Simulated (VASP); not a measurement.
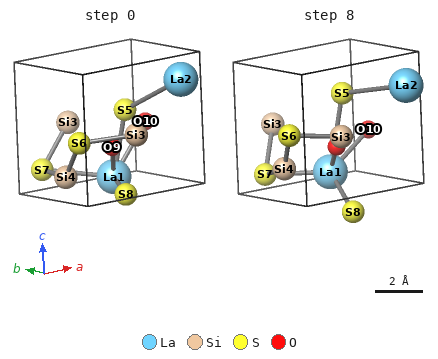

The structure of an amorphous cell of composition LaSiS2O before (left) and after (right) a relaxation, at one scale.

A ball-and-stick model of the cell of the calculation, reduced to other axes, seen from a free direction. Lengths and directions refer to the drawn axes.

The run lets the atoms move in a fixed cell.

Computed with VASP, Kohn-Sham DFT of a periodic cell, PBE, VASP PAW PBE potentials, recommended.

Input
```
SYSTEM = LaSiS2O
PREC = Accurate
ENCUT = 520
EDIFF = 1E-6
ISMEAR = -1
SIGMA = 0.1
LREAL = .False.
LASPH = .True.
NELM = 100
ALGO = Fast
ISIF = 2
LWAVE = .False.
LCHARG = .False.
GGA = PE
IBRION = 2
NSW = 100
EDIFFG = -0.01
```

Command:
```bash
cat potpaw_PBE.64/La/POTCAR potpaw_PBE.64/Si/POTCAR potpaw_PBE.64/S/POTCAR potpaw_PBE.64/O/POTCAR > POTCAR
mpirun -np 1 vasp_std > vasp.out
```

**Describe what moved and what it gained.**

The run was cut off at its time limit before the relaxation converged, so the last structure is only a point on the way. S8 moves most: 0.93 Å roughly along [1 0 −2]. By element the largest moves are S 0.93 Å, Si 0.78 Å, O 0.40 Å, La 0.39 Å. The cell doesn't change. Some distances before and after: Si3–Si4 4.145 → 3.075 Å, S6–S7 2.424 → 3.200 Å, S7–S8 2.398 → 3.145 Å, S8–O9 2.186 → 2.923 Å. New bonds form, among them: Si3–O9 (2.22 → 1.60 Å). Among the angles between lasting bonds that change: La1–S5–La2 73.0° → 97.0°, La2–O10–Si4 162.6° → 138.8°, S6–Si3–S7 58.1° → 81.1°. After 8 geometry steps the energy has fallen by 7.664 eV per cell of the calculation. Largest force component: 3 eV/Å at the start, 2.7 eV/Å at the end. It ran on 1 thread of Intel(R) Xeon(R) Platinum 8488C (Sapphire Rapids), on a shared host.

Limits of the set-up: the periodic images lie only 5.8 Å apart, so the values are limited by the cell's size.

Run time: the PBE relaxation behind this (10 atoms in its input) was stopped at its time limit after 54 min of wall time on one MPI rank of Intel Xeon Platinum 8488C (Sapphire Rapids). The machine was shared with other jobs.
